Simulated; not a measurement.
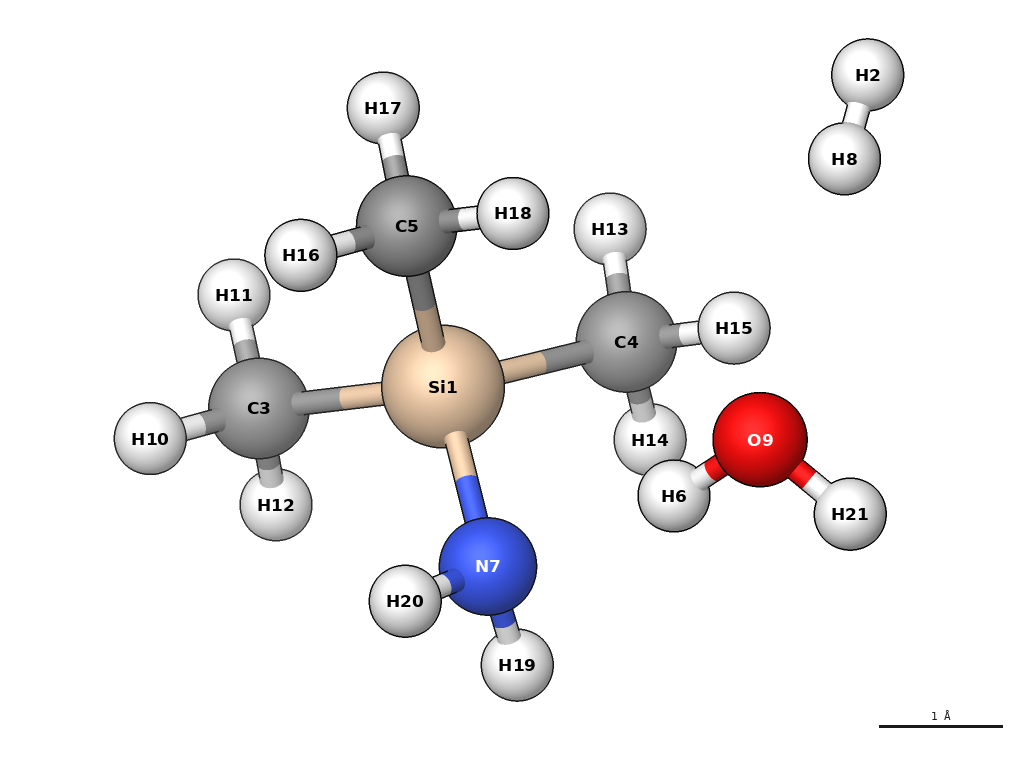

The atoms are numbered. Computed geometry: PBE0-D4/def2-TZVP optimisation. No frequency run is at hand to confirm it as a minimum.

What are the angles Si1–C3–H10, Si1–C3–H11, Si1–C4–H13, Si1–C4–H14, Si1–C4–H15, Si1–C5–H16, Si1–C5–H17, Si1–C5–H18, Si1–N7–H19, Si1–N7–H20, C3–Si1–N7, C4–Si1–N7?

```json
{"angle": "Si1–C3–H10", "degrees": "111.3"}
{"angle": "Si1–C3–H11", "degrees": "110.9"}
{"angle": "Si1–C4–H13", "degrees": "110.9"}
{"angle": "Si1–C4–H14", "degrees": "111.5"}
{"angle": "Si1–C4–H15", "degrees": "110.2"}
{"angle": "Si1–C5–H16", "degrees": "111.4"}
{"angle": "Si1–C5–H17", "degrees": "110.8"}
{"angle": "Si1–C5–H18", "degrees": "110.6"}
{"angle": "Si1–N7–H19", "degrees": "116.2"}
{"angle": "Si1–N7–H20", "degrees": "116.2"}
{"angle": "C3–Si1–N7", "degrees": "112.5"}
{"angle": "C4–Si1–N7", "degrees": "106.1"}
```

Timing: the PBE0-D4/def2-TZVP run behind this (21 atoms in its input) took 1.8 min on one NVIDIA H100 GPU, with 4 threads of AMD EPYC 7R13. The host and GPU were shared with other jobs. The program was a development build.
